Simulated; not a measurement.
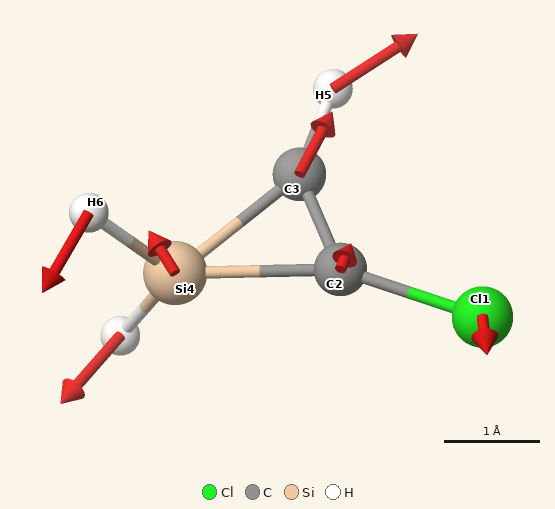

A relaxation of C2H3ClSi (coarse preliminary run). The starting structure is drawn; red arrows show the displacements, magnified 5 times. The two geometries are superimposed by the best rigid fit.

The picture is a ball-and-stick view, seen at a tilt.

The start comes from a force field.

These are results of RKS PBE-D4/def2-SVP, not measurements.

The input:
```yaml
crystal:
  periodic: [false, false, false]
  atoms:
    - {symbol: Cl, position_ang: [-1.102000, -2.304800, 0.438100]}
    - {symbol: C, position_ang: [-0.432100, -0.823000, 0.147600]}
    - {symbol: C, position_ang: [0.701000, -0.288700, 0.403100]}
    - {symbol: Si, position_ang: [-0.281000, 0.815700, -0.475600]}
    - {symbol: H, position_ang: [1.667300, -0.512100, 0.870700]}
    - {symbol: H, position_ang: [-0.717600, 1.972800, 0.390100]}
    - {symbol: H, position_ang: [0.225600, 1.072100, -1.819700]}
basis:
  gaussian: {orbitals: def2-SVP}
hamiltonian: {xc: pbe, dispersion: d4}
relax: {f_tol: 0.03, max_steps: 200}
```

**Describe the change and its energy.**

After 4 accepted moves (5 points after the start) the energy has fallen by 0.661 eV. The largest force component goes from 5.4 to 0.029 eV/Å. The line search rejected the trial step at point 4 of the run, counted from 0. H7 moves most after the best rigid fit: 0.22 Å. By element the largest moves are H 0.22 Å, C 0.17 Å, Si 0.11 Å, Cl 0.10 Å. Near-neighbour distances that change, for instance: C3–Si4 1.719 → 1.850 Å, C2–Si4 1.760 → 1.837 Å, Cl1–C2 1.652 → 1.719 Å, C2–C3 1.279 → 1.344 Å. Bond angles that change, for instance: C3–Si4–H6 111.4° → 121.4°, C3–Si4–H7 112.7° → 121.3°, H6–Si4–H7 119.6° → 111.8°.

The run behind this (7 atoms in its input) took 7.5 s on 2 threads of Arm Neoverse V2. Launch command: `dft run in.yaml --threads 2 --pin off --events-out ev --progress --plain --max-ram 4352MiB`. The host was shared with other jobs. The program was a development build.
